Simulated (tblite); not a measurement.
Geometry relaxation, with input and output: C$_{2}$H$_{5}$F$_{3}$P$_{2}$Si (part 1 of 2)

C$_{2}$H$_{5}$F$_{3}$P$_{2}$Si, SMILES FC(F)=C(F)[SiH](P)P, computed with GFN2-xTB geometry optimisation, gas phase (tblite 0.8.0).

It belongs to a series of runs on one base structure; here: H on Si replaced by CF=CF2.

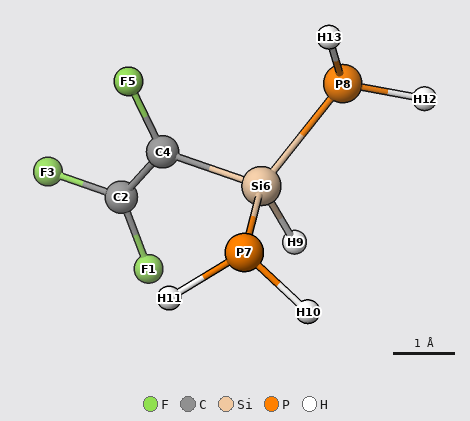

Fig. 1: The input geometry (ball-and-stick view, seen at a tilt; atoms are numbered from 1 in the order of the input). Bond lengths as drawn: C–C 1.33 Å, C–F 1.36 to 1.37 Å, C–Si 1.84 Å, H–P 1.42 to 1.48 Å, H–Si 1.49 Å and P–Si 2.19 Å.

**Input file**
```
{"job": {"kind": "relax", "xc": "GFN2-xTB", "basis": "xTB"}, "charge": 0, "multiplicity": 1}
F     -0.677600    -1.650700    -2.081300
C     -1.372400    -1.639400    -0.914200
F     -2.342100    -2.569100    -0.728500
C     -1.119600    -0.777800     0.072500
F     -1.865300    -0.877700     1.218700
Si     0.209800     0.472300    -0.141000
P      2.066000    -0.355200     0.688000
P     -0.370800     2.362300     0.803000
H      0.410300     0.691700    -1.596400
H      3.177300     0.227500    -0.037200
H      2.050000    -1.787900     0.330300
H      0.062500     3.541900     0.131300
H     -0.232600     2.362500     2.237100
```

The first line tells a small driver script what to run in tblite; the rest is the geometry in Å.

Machine: 1 CPU thread, shared host.

Run as:
```bash
OMP_NUM_THREADS=1 python <driver script> task.json out
```

**What the program printed**
```
step      E/eV     max force
  0    -753.40657    2.291
  1    -753.75320    1.834
  2    -754.28268    1.784
  3    -754.56095    2.030
  4    -754.73584    1.169
  5    -754.81006    0.671
  6    -754.84958    0.476
  7    -754.88479    0.458
  8    -754.90816    0.341
  9    -754.91953    0.227
 10    -754.92461    0.213
 11    -754.93034    0.204
 12    -754.93783    0.282
 13    -754.94481    0.268
 14    -754.94986    0.193
 15    -754.95371    0.206
 16    -754.95641    0.201
 17    -754.95795    0.124
 18    -754.95892    0.093
 19    -754.95977    0.125
 20    -754.96079    0.128
 21    -754.96179    0.095
 22    -754.96247    0.067
 23    -754.96293    0.068
 24    -754.96349    0.099
 25    -754.96448    0.124
 26    -754.96616    0.170
 27    -754.96831    0.178
 28    -754.97016    0.125
 29    -754.97126    0.073
 30    -754.97203    0.085
 31    -754.97313    0.129
 32    -754.97471    0.163
 33    -754.97631    0.134
 34    -754.97733    0.076
 35    -754.97791    0.067
 36    -754.97843    0.066
 37    -754.97914    0.097
 38    -754.98002    0.094
 39    -754.98077    0.069
 40    -754.98125    0.059
 41    -754.98165    0.053
 42    -754.98213    0.060
 43    -754.98273    0.061
 44    -754.98348    0.062
 45    -754.98440    0.079
 46    -754.98557    0.092
 47    -754.98701    0.109
 48    -754.98842    0.080
 49    -754.98917    0.074
 50    -754.98960    0.121
 51    -754.99048    0.080
 52    -754.99212    0.064
 53    -754.99432    0.123
 54    -754.99640    0.159
 55    -754.99802    0.111
 56    -754.99885    0.077
 57    -754.99949    0.082
 58    -755.00011    0.077
 59    -755.00193    0.062
 60    -755.00248    0.083
 61    -755.00334    0.100
 62    -755.00436    0.093
 63    -755.00518    0.105
 64    -755.00616    0.062
 65    -755.00653    0.039
 66    -755.00672    0.038
 67    -755.00688    0.037
 68    -755.00705    0.039
 69    -755.00720    0.033
 70    -755.00739    0.036
 71    -755.00763    0.036
 72    -755.00791    0.041
 73    -755.00817    0.046
 74    -755.00838    0.042
 75    -755.00856    0.038
 76    -755.00879    0.046
 77    -755.00911    0.063
 78    -755.00947    0.059
 79    -755.00980    0.043
 80    -755.01004    0.044
 81    -755.01027    0.037
 82    -755.01054    0.042
 83    -755.01082    0.049
 84    -755.01106    0.043
 85    -755.01125    0.029
 86    -755.01140    0.033
 87    -755.01158    0.048
 88    -755.01179    0.066
 89    -755.01208    0.067
 90    -755.01237    0.066
 91    -755.01264    0.042
 92    -755.01278    0.023
 93    -755.01285    0.022
 94    -755.01288    0.023
 95    -755.01299    0.028
 96    -755.01313    0.035
 97    -755.01338    0.039
 98    -755.01364    0.037
 99    -755.01383    0.024
100    -755.01393    0.020
101    -755.01401    0.022
102    -755.01413    0.028
103    -755.01432    0.035
104    -755.01463    0.056
105    -755.01499    0.047
106    -755.01547    0.049
107    -755.01582    0.051
108    -755.01606    0.051
109    -755.01635    0.047
110    -755.01679    0.049
111    -755.01697    0.052
112    -755.01718    0.048
113    -755.01735    0.036
114    -755.01778    0.053
115    -755.01822    0.066
116    -755.01886    0.071
117    -755.01944    0.059
118    -755.01984    0.083
119    -755.02018    0.052
120    -755.02047    0.039
121    -755.02071    0.048
122    -755.02085    0.037
123    -755.02101    0.025
124    -755.02115    0.019
125    -755.02119    0.016
126    -755.02122    0.017
127    -755.02126    0.017
128    -755.02134    0.023
129    -755.02143    0.027
130    -755.02158    0.036
131    -755.02179    0.048
132    -755.02203    0.038
133    -755.02225    0.028
134    -755.02240    0.036
135    -755.02250    0.027
136    -755.02257    0.017
137    -755.02262    0.012
138    -755.02265    0.013
139    -755.02269    0.017
140    -755.02273    0.018
141    -755.02276    0.014
142    -755.02280    0.014
143    -755.02283    0.018
144    -755.02288    0.023
145    -755.02293    0.026
146    -755.02299    0.022
147    -755.02305    0.020
148    -755.02309    0.016
149    -755.02311    0.013
150    -755.02313    0.010
```

**Trajectory as extended XYZ (Å, eV, eV/Å), 17 of the 151 frames kept, from step=0 to step=150**
```
13
Properties=species:S:1:pos:R:3:forces:R:3 step=0 energy=-753.40657
F    -0.6776   -1.6507   -2.0813   -1.0690  -0.3660   1.1720
C    -1.3724   -1.6394   -0.9142   -0.3740  -0.1440   0.6660
F    -2.3421   -2.5691   -0.7285    0.9040   0.3350  -1.0650
C    -1.1196   -0.7778    0.0725   -1.0280  -0.8510   0.1740
F    -1.8653   -0.8777    1.2187    0.6110   0.1240  -0.9180
Si    0.2098    0.4723   -0.1410    1.5860   1.2630  -1.0670
P     2.0660   -0.3552    0.6880    1.3010  -1.1070   1.0600
P    -0.3708    2.3623    0.8030   -1.8250   0.5730   0.3740
H     0.4103    0.6917   -1.5964   -0.4010   0.1110   0.2800
H     3.1773    0.2275   -0.0372   -1.0700  -0.7630  -0.0010
H     2.0500   -1.7879    0.3303    0.2200   1.4710  -0.2580
H     0.0625    3.5419    0.1313    0.4810  -0.9520   0.9380
H    -0.2326    2.3625    2.2371    0.6660   0.3060  -1.3560
13
Properties=species:S:1:pos:R:3:forces:R:3 step=9 energy=-754.91953
F    -0.7367   -1.6907   -2.0411   -0.0480  -0.0340   0.0950
C    -1.3880   -1.6526   -0.8788   -0.0140   0.0440   0.1500
F    -2.3168   -2.5967   -0.8303   -0.0240  -0.0540  -0.0950
C    -1.0914   -0.7723    0.0629    0.1160   0.0790  -0.0430
F    -1.7890   -0.7879    1.2163    0.0310  -0.0290  -0.0610
Si    0.2889    0.5383   -0.1089    0.0750   0.0750  -0.0810
P     2.1361   -0.3761    0.8773   -0.0250   0.0230  -0.0930
P    -0.7000    2.3794    0.7726    0.0130   0.0230   0.0380
H     0.3734    0.7240   -1.5723    0.0410   0.0200   0.1320
H     3.0461    0.0989   -0.0606   -0.0810   0.1040   0.0590
H     2.0762   -1.6088    0.2305   -0.1440   0.0810   0.0160
H     0.1752    3.3482    0.3050    0.0620  -0.1500  -0.1590
H    -0.0785    2.3967    2.0097   -0.0010  -0.1830   0.0410
13
Properties=species:S:1:pos:R:3:forces:R:3 step=19 energy=-754.95977
F    -0.7281   -1.7047   -2.0252   -0.0050  -0.0010   0.0330
C    -1.3849   -1.6551   -0.8663   -0.0160  -0.0130   0.0130
F    -2.3222   -2.5915   -0.8333   -0.0140  -0.0290   0.0020
C    -1.0762   -0.7708    0.0652    0.0170   0.0180  -0.0130
F    -1.7632   -0.7697    1.2239   -0.0210  -0.0280  -0.0190
Si    0.2819    0.5524   -0.1139    0.0110   0.0120   0.0310
P     2.1134   -0.3463    0.8877   -0.1060   0.0670  -0.0040
P    -0.7030    2.3721    0.7814    0.0450  -0.0550  -0.0360
H     0.4079    0.7541   -1.5618    0.0080  -0.0010  -0.0390
H     3.0065    0.1592   -0.0453    0.0030   0.0250   0.0070
H     1.9931   -1.5536    0.2128    0.0220  -0.0120  -0.0210
H     0.2284    3.2503    0.2508    0.0310   0.0140   0.0530
H    -0.0583    2.3040    2.0063    0.0260   0.0050  -0.0080
13
Properties=species:S:1:pos:R:3:forces:R:3 step=28 energy=-754.97016
F    -0.7325   -1.7412   -2.0149   -0.0250  -0.0010   0.0320
C    -1.3963   -1.6841   -0.8597   -0.0120   0.0460   0.0210
F    -2.3274   -2.6272   -0.8218    0.0320  -0.0120   0.0260
C    -1.0991   -0.7789    0.0570    0.0310   0.0700  -0.0670
F    -1.7819   -0.7700    1.2194    0.0160   0.0060  -0.0790
Si    0.2469    0.5621   -0.1633   -0.0180  -0.1190   0.0340
P     2.0498   -0.3122    0.8865    0.0320  -0.0010   0.0350
P    -0.6633    2.3919    0.7803    0.0430   0.0150   0.0050
H     0.4103    0.7458   -1.6117   -0.0690  -0.0110   0.0130
H     2.9751    0.2413    0.0122   -0.0200  -0.0080   0.0200
H     2.0089   -1.5188    0.1981    0.0160   0.0450  -0.0290
H     0.3169    3.2489    0.3044    0.0050  -0.0030  -0.0200
H    -0.0117    2.2428    1.9958   -0.0290  -0.0270   0.0100
13
Properties=species:S:1:pos:R:3:forces:R:3 step=38 energy=-754.98002
F    -0.7544   -1.7886   -2.0209   -0.0040   0.0220   0.0620
C    -1.4068   -1.7049   -0.8610   -0.0150   0.0030   0.0120
F    -2.3106   -2.6719   -0.7788    0.0020   0.0150   0.0080
C    -1.1313   -0.7629    0.0251    0.0270   0.0100  -0.0130
F    -1.8180   -0.7405    1.1850    0.0100   0.0020  -0.0500
Si    0.2276    0.5591   -0.1943   -0.0500  -0.0670   0.0430
P     2.0084   -0.2947    0.9012   -0.0170   0.0150   0.0310
P    -0.6047    2.4110    0.7743   -0.0250   0.0070  -0.0020
H     0.3473    0.7208   -1.6461    0.0100   0.0210  -0.0410
H     2.9401    0.3403    0.0966    0.0400   0.0160  -0.0040
H     2.0541   -1.4629    0.1581    0.0280  -0.0390  -0.0540
H     0.4311    3.2289    0.3512    0.0220  -0.0170  -0.0200
H     0.0127    2.1669    1.9919   -0.0280   0.0110   0.0290
13
Properties=species:S:1:pos:R:3:forces:R:3 step=47 energy=-754.98701
F    -0.7525   -1.8212   -1.9941   -0.0430  -0.0540   0.0390
C    -1.4261   -1.7214   -0.8472    0.0420   0.0160   0.0290
F    -2.3202   -2.6960   -0.7444    0.0330   0.0600  -0.0550
C    -1.1616   -0.7558    0.0160    0.0130   0.0220   0.0140
F    -1.8684   -0.6999    1.1615    0.0130   0.0060  -0.0040
Si    0.2111    0.5500   -0.2149   -0.0340  -0.0700   0.0760
P     1.9889   -0.3123    0.8826    0.0120  -0.0170   0.0050
P    -0.5763    2.4225    0.7575    0.0410  -0.0090  -0.0420
H     0.3152    0.7336   -1.6666    0.0100   0.0040  -0.0200
H     2.9409    0.4185    0.1855   -0.0300   0.0180   0.0010
H     2.1430   -1.4229    0.0660   -0.0140   0.0030  -0.0430
H     0.5357    3.1582    0.3745   -0.0190   0.0380   0.0220
H    -0.0341    2.1471    2.0058   -0.0230  -0.0160  -0.0220
13
Properties=species:S:1:pos:R:3:forces:R:3 step=56 energy=-754.99885
F    -0.7211   -1.8776   -1.9312    0.0140  -0.0140   0.0240
C    -1.4308   -1.7341   -0.8120   -0.0390   0.0390  -0.0270
F    -2.3676   -2.6694   -0.7433    0.0170   0.0060   0.0210
C    -1.1763   -0.7551    0.0383    0.0150  -0.0020   0.0010
F    -1.9173   -0.6512    1.1579   -0.0040  -0.0010  -0.0170
Si    0.2217    0.5166   -0.2011   -0.0050   0.0210   0.0080
P     2.0014   -0.3920    0.8465   -0.0110   0.0040   0.0060
P    -0.5463    2.4300    0.6966   -0.0020   0.0230   0.0050
H     0.3112    0.7421   -1.6489    0.0130  -0.0660  -0.0380
H     2.9038    0.4912    0.2743    0.0430   0.0080   0.0050
H     2.2430   -1.3714   -0.1069   -0.0170   0.0150  -0.0300
H     0.6190    3.1327    0.4223   -0.0230  -0.0290   0.0230
H    -0.1450    2.1388    1.9899   -0.0010  -0.0050   0.0170
13
Properties=species:S:1:pos:R:3:forces:R:3 step=66 energy=-755.00672
F    -0.6908   -1.9594   -1.8552   -0.0020   0.0150   0.0020
C    -1.4477   -1.7433   -0.7802   -0.0100  -0.0080   0.0090
F    -2.4046   -2.6566   -0.7039   -0.0010  -0.0140   0.0070
C    -1.2055   -0.7367    0.0405    0.0110  -0.0070   0.0040
F    -1.9893   -0.5794    1.1243   -0.0030   0.0350  -0.0140
Si    0.2159    0.5033   -0.2210   -0.0010  -0.0020  -0.0040
P     1.9997   -0.4443    0.7834    0.0010  -0.0030   0.0190
P    -0.4949    2.4485    0.6584   -0.0040  -0.0100  -0.0230
H     0.2973    0.6709   -1.6785    0.0070   0.0070  -0.0090
H     2.8714    0.5722    0.4211    0.0180   0.0060  -0.0100
H     2.3500   -1.2300   -0.3047   -0.0030  -0.0060  -0.0070
H     0.7441    3.0571    0.5220   -0.0130   0.0090   0.0160
H    -0.2500    2.0981    1.9760    0.0010  -0.0240   0.0100
13
Properties=species:S:1:pos:R:3:forces:R:3 step=75 energy=-755.00856
F    -0.6858   -1.9648   -1.8349    0.0110  -0.0030   0.0030
C    -1.4529   -1.7397   -0.7681    0.0180  -0.0080   0.0200
F    -2.4095   -2.6539   -0.6967   -0.0110   0.0270   0.0240
C    -1.2047   -0.7287    0.0455   -0.0060   0.0160  -0.0280
F    -1.9980   -0.5331    1.1159    0.0070  -0.0130  -0.0140
Si    0.2286    0.4979   -0.2259   -0.0120   0.0180   0.0010
P     2.0150   -0.4546    0.7699   -0.0040  -0.0130   0.0130
P    -0.5040    2.4353    0.6524   -0.0060   0.0060  -0.0190
H     0.3151    0.6593   -1.6838   -0.0020   0.0110  -0.0060
H     2.8901    0.5654    0.4233   -0.0030   0.0040  -0.0160
H     2.3573   -1.2210   -0.3343    0.0140  -0.0130   0.0030
H     0.7285    3.0637    0.5472   -0.0140  -0.0130   0.0160
H    -0.2842    2.0747    1.9719    0.0060  -0.0170   0.0040
```

Cost: the GFN2-xTB geometry optimisation behind this (13 atoms in its input) took 1 s on one thread of Arm Neoverse V2, with a peak memory of 0.18 GiB. The machine was shared with other jobs, which can slow a run.
